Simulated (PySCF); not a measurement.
# CH3BCl2, SMILES `CB(Cl)Cl`: electronic structure

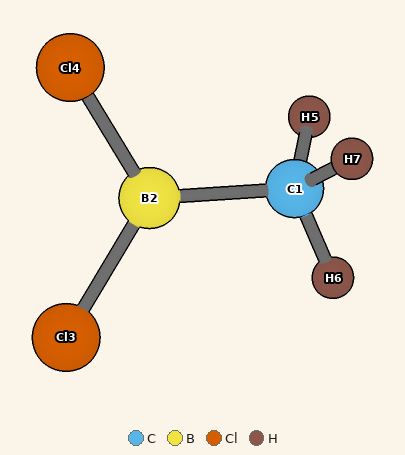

The molecule, with its atoms numbered as below. No frequency check shows the geometry to be a minimum.

Geometry (Å), atoms numbered from 1:

```
C1      -0.0294    1.8857    0.0003
B2       0.0015    0.3052    0.0003
Cl3      1.4841   -0.5625   -0.0001
Cl4     -1.4642   -0.5963   -0.0000
H5      -0.5595    2.2657   -0.8730
H6       0.9623    2.3287    0.0061
H7      -0.5709    2.2662    0.8643
```

Part 1: Bonding charge

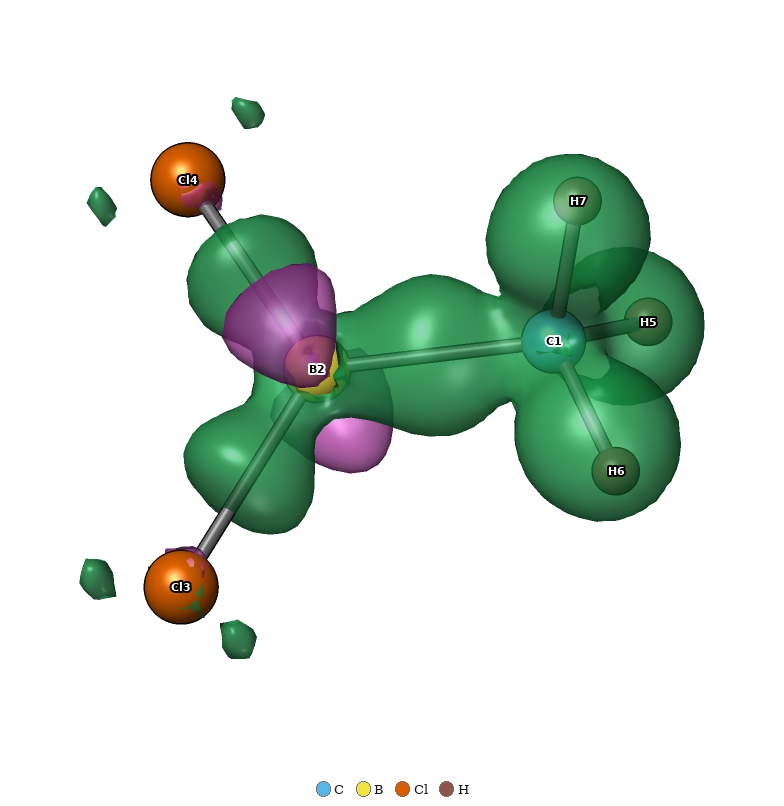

Deformation density (molecule less spherical, spin-averaged free atoms at the same positions), surfaces at ±0.12 e/Å³; green: gain, purple: loss.

PySCF calculation, PBE0/def2-TZVP, gas phase; geometry: GFN2-xTB.

Question: How much density has each bond gained at its critical point, relative to the free atoms?

Answer: C1–H6: +0.70 e/Å³ at the bond critical point (bond length 1.09 Å, Mayer order 1.0). C1–H7 and C1–H5: +0.66 e/Å³ at the bond critical point (bond length 1.09 Å, Mayer order 0.9). C1–B2: +0.49 e/Å³ at the bond critical point (bond length 1.58 Å, Mayer order 1.1). B2–Cl3: +0.24 e/Å³ at the bond critical point (bond length 1.72 Å, Mayer order 1.3). B2–Cl4: +0.24 e/Å³ at the bond critical point (bond length 1.72 Å, Mayer order 1.3). In all, 1.5 electrons gather in the regions of gain relative to the promolecule.

Question: Where do the Hirshfeld charges lie?

Answer: The highest Hirshfeld charge is on B2 (+0.17 e), the lowest on C1 (−0.20 e).

Part 2: Bond critical points

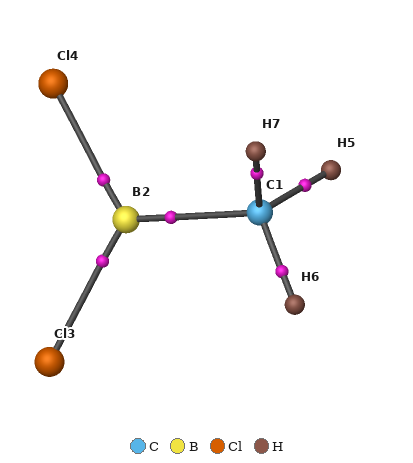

Molecular graph of the electron density (QTAIM): bond paths, bond critical points (magenta), ring points (cyan, if any); weak paths are dashed.

Question: How many critical points of each kind are there, and does the count close?

Answer: 7 nuclei, 6 bond, 0 ring and 0 cage critical points: 7 − 6 + 0 − 0 = 1, as the Poincaré–Hopf relation requires.

Question: Tabulate density, Laplacian, ellipticity and energy density at the bond critical points (atomic units).

Answer:
```json
{"bond": "C1–H6", "length (Å)": "1.086", "ρ (a.u.)": "0.278", "∇²ρ (a.u.)": "−0.94", "ε": "0.01", "H (a.u.)": "−0.280"}
{"bond": "C1–H7 (2 alike)", "length (Å)": "1.088", "ρ (a.u.)": "0.273", "∇²ρ (a.u.)": "−0.91", "ε": "0.01", "H (a.u.)": "−0.274"}
{"bond": "C1–B2", "length (Å)": "1.581", "ρ (a.u.)": "0.191", "∇²ρ (a.u.)": "−0.41", "ε": "0.06", "H (a.u.)": "−0.215"}
{"bond": "B2–Cl3", "length (Å)": "1.718", "ρ (a.u.)": "0.160", "∇²ρ (a.u.)": "+0.05", "ε": "0.16", "H (a.u.)": "−0.159"}
{"bond": "B2–Cl4", "length (Å)": "1.721", "ρ (a.u.)": "0.159", "∇²ρ (a.u.)": "+0.04", "ε": "0.17", "H (a.u.)": "−0.158"}
```

Question: What kind of interaction is C1–H7?

Answer: Shared-shell (covalent): ρ = 0.273, ∇²ρ = −0.91, H = −0.274 a.u.

Part 3: Electrostatic potential

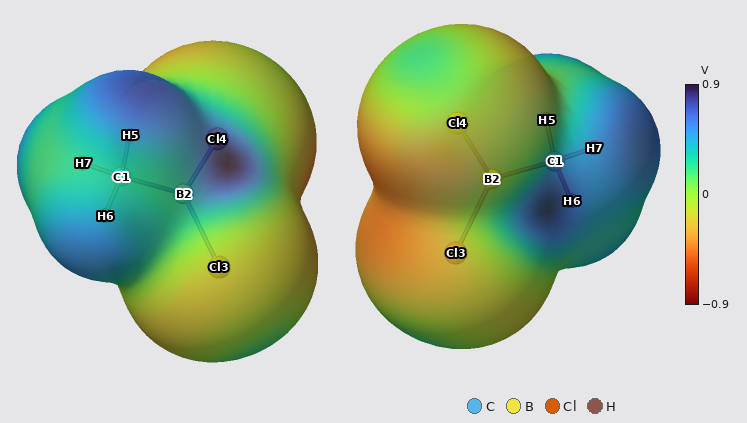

Electrostatic potential on the surface of electron density 0.001 a.u. (back view left, front view right).

Question: Where are the extremes of the potential on the surface?

Answer: Highest: 0.88 V, over B2, off the plane of its three bonds (1.9 Å), and at like points elsewhere. Further maxima include 0.73 V, 1.3 Å from H7, and at like points elsewhere; 0.59 V, 1.4 Å from H6. Lowest: −0.46 V, 2.1 Å from Cl3. Further minima include −0.26 V, 2.1 Å from Cl4; −0.23 V, 2.1 Å from Cl3. The surface is sampled at points, so like sites can differ by a few per cent and only the strongest of them is named.

Part 4: In an electric field

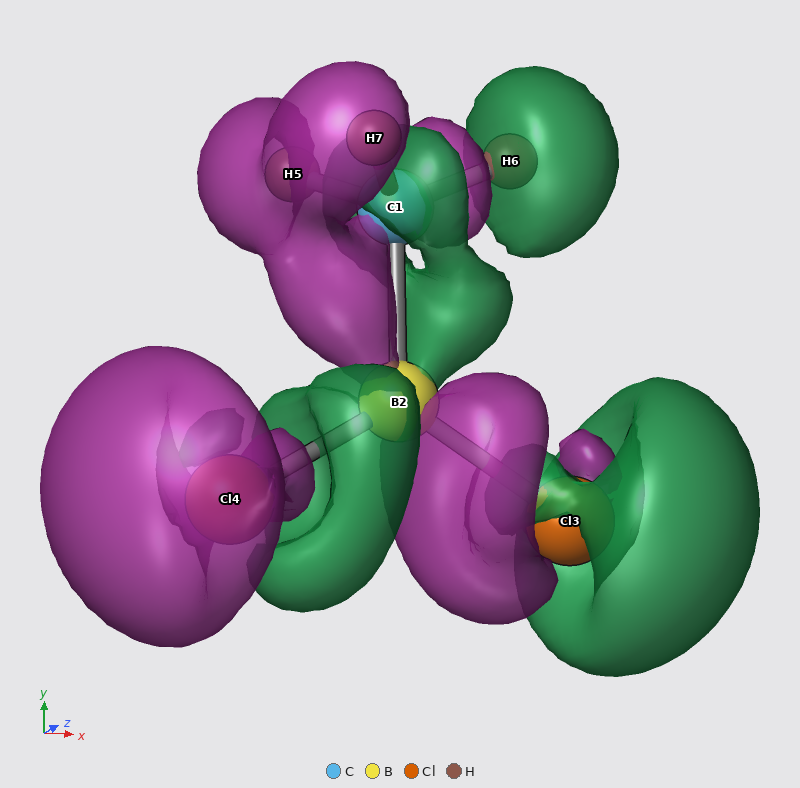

Change of the electron density in a uniform field of 0.21 V/Å, surfaces at ±0.0015 e/Å³ (green: gain, purple: loss).

Method: PBE0/def2-TZVP; geometry: GFN2-xTB; program: PySCF. A basis without diffuse functions makes polarisabilities too small.

The field was applied in both directions; the picture shows the one opposite to the script's first.

Question: Along which Cartesian direction does the field point?

Answer: Along −x: electrons gather on the +x side, against the field.

Question: How large is the response?

Answer: The induced dipole is 0.59 D (along the field); α along this axis, from the fields in both directions, is 58 bohr³ (8.6 Å³).

Part 5: Removing or adding an electron

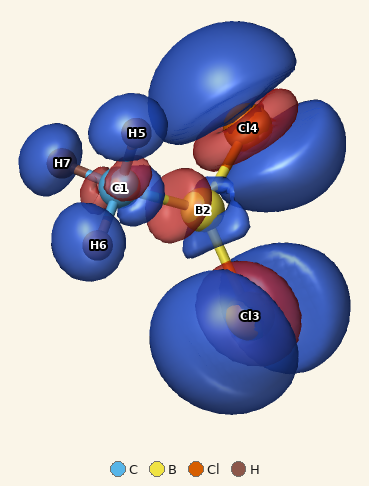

Fukui function f⁻ = ρ(N) − ρ(N−1) at fixed geometry, surfaces at ±0.015 e/Å³ (blue positive, red negative).

Question: On which atoms does the density change most on removal of an electron?

Answer: f⁻ (Hirshfeld-condensed) is largest on Cl3 (0.40) and Cl4 (0.38); the vertical ionisation energy is 11.27 eV (the stability of the cation's solution wasn't checked). Condensed values hint at sites of electrophilic attack but needn't mark the atom that reacts. Shares this close don't rank the sites. Orbital relaxation makes it negative in places (0.14 e in all).

The PySCF runs shown took 21 s, 50 s and 80 s on 1 thread of Arm Neoverse N1, on a shared host.
